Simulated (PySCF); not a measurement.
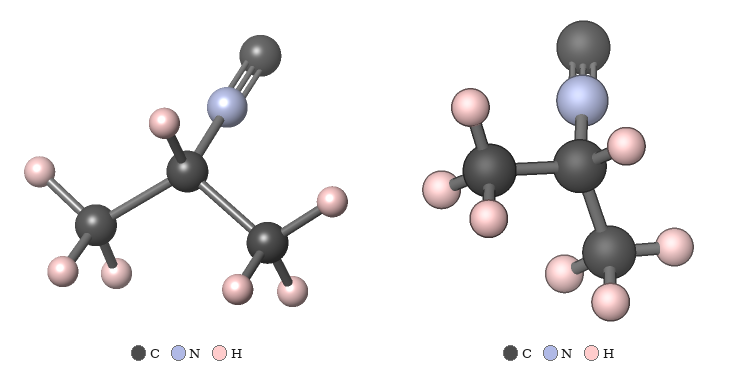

The same structure drawn twice, from different directions.

The geometry was computed by an optimisation with PBE0-D3(BJ)/def2-SVP. No frequency run is at hand to confirm it as a minimum.

Which formula does it have?

C₄H₇N, 12 atoms: 4 carbon, 7 hydrogen and 1 nitrogen.

What is its SMILES?

[C-]#[N+]C(C)C

Describe its rings.

It has no ring.

Timing: the PBE0-D3(BJ)/def2-SVP geometry optimisation behind this (12 atoms in its input) took 31 s of wall time on one thread (processor not recorded).
